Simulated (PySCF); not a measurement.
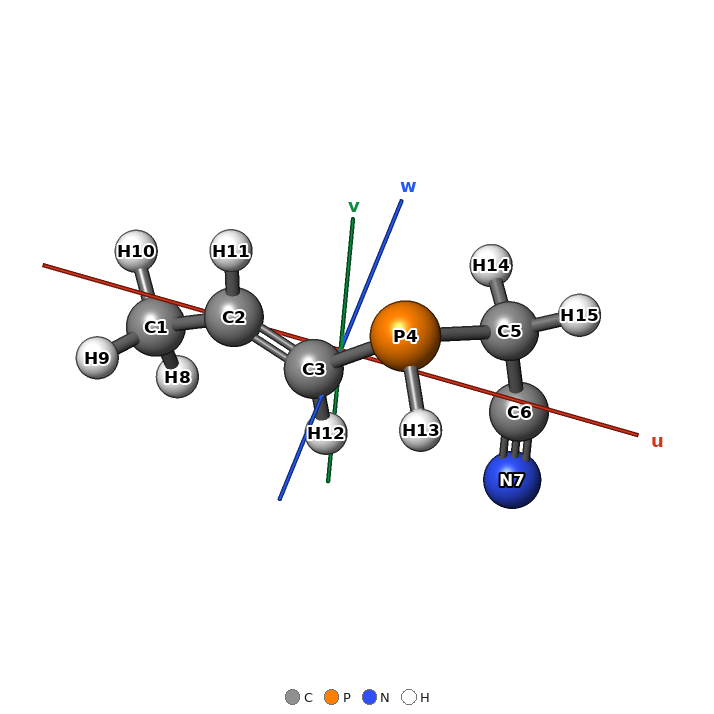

The lines u, v and w are the principal axes of the static dipole polarisability. Geometry: a distorted geometry made from a computed GFN2-xTB structure, not a minimum. Computed with B3LYP/def2-SVPD (PySCF 2.14.0).

Along which axis is the molecule most polarisable, and along which least?

Answer. Most along u (close to the long direction C1···N7), least along w.

Give the three principal values.

Answer. u 114.8, v 91.3, w 72.2 bohr³; mean 92.7, anisotropy 37.0 bohr³.

Timing: the TDDFT B3LYP/def2-SVPD run behind this (15 atoms in its input) took 55 s (wall time) on one thread of Arm Neoverse N1, with a peak memory of 0.85 GiB. The host was shared with other jobs.
